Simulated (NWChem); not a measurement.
Coordinates of AlNH₂ClF, SMILES [NH2][Al]([F])[Cl], singlet (Å):

```xyz
6

N     -1.4654    -1.3202     0.0000
Al     0.0393    -0.4007     0.0000
F      1.5073    -1.2015     0.0000
Cl     0.0272     1.6991     0.0000
H     -1.5244    -2.3400     0.0000
H     -2.3976    -0.9027     0.0000
```

Unscaled harmonic wavenumbers and double-harmonic intensities, PBE/def2-SVP (dispersion D3(BJ)) in NWChem 7.3.0, at a geometry relaxed at this level, isolated molecule. Lorentzian lines of 12 cm⁻¹ full width. Close modes add up in the curve.

Question: Predict the infrared spectrum.

Answer: The most intense lines lie at 805.9 cm⁻¹ (156.0 km/mol), 917.8 cm⁻¹ (112.8 km/mol) and 352.2 cm⁻¹ (110.9 km/mol). It has no imaginary mode, so it is a minimum.

| cm⁻¹ | km/mol |
| --- | --- |
| 167.2 | 3.6 |
| 206.9 | 17.4 |
| 237.5 | 61.7 |
| 352.2 | 110.9 |
| 354.9 | 25.0 |
| 485.5 | 27.4 |
| 643.6 | 46.8 |
| 805.9 | 156.0 |
| 917.8 | 112.8 |
| 1466.7 | 42.8 |
| 3516.6 | 38.4 |
| 3610.4 | 38.2 |

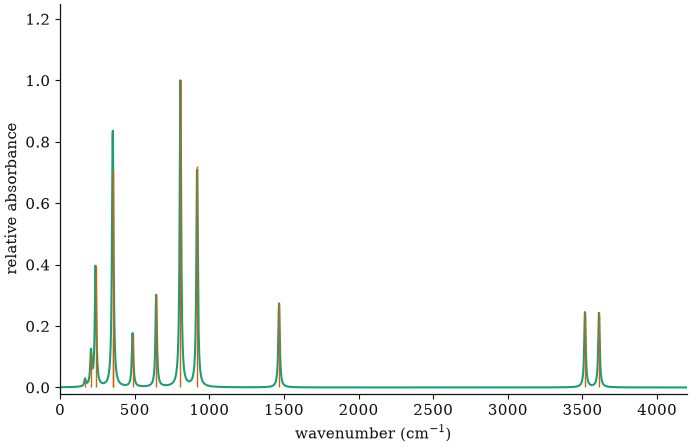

Note: double-zeta basis.

Time and hardware: the NWChem run behind this (6 atoms in its input) took 2.3 min on one thread of Intel Xeon Platinum 8223CL (Skylake/Cascade Lake). Command: `nwchem calc.nw > calc.out`. The host was shared with other jobs.
